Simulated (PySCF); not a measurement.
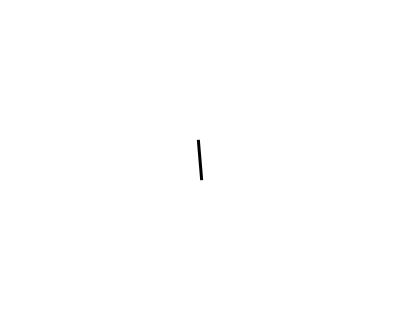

Simulated data, not a measurement (program: PySCF).

Skeletal drawing of a molecule.

### Write the SMILES.

CC

### What is the molecular formula?

C2H6.

### An optimisation with PBE0-D3(BJ)/def2-SVP gave a structure of which point group?

D3d.

Run time: the PBE0-D3(BJ)/def2-SVP geometry optimisation behind this (8 atoms in its input) took 2.9 s of wall time on one thread of Arm Neoverse V1, with a peak memory of 0.28 GiB. The host was shared with other jobs.
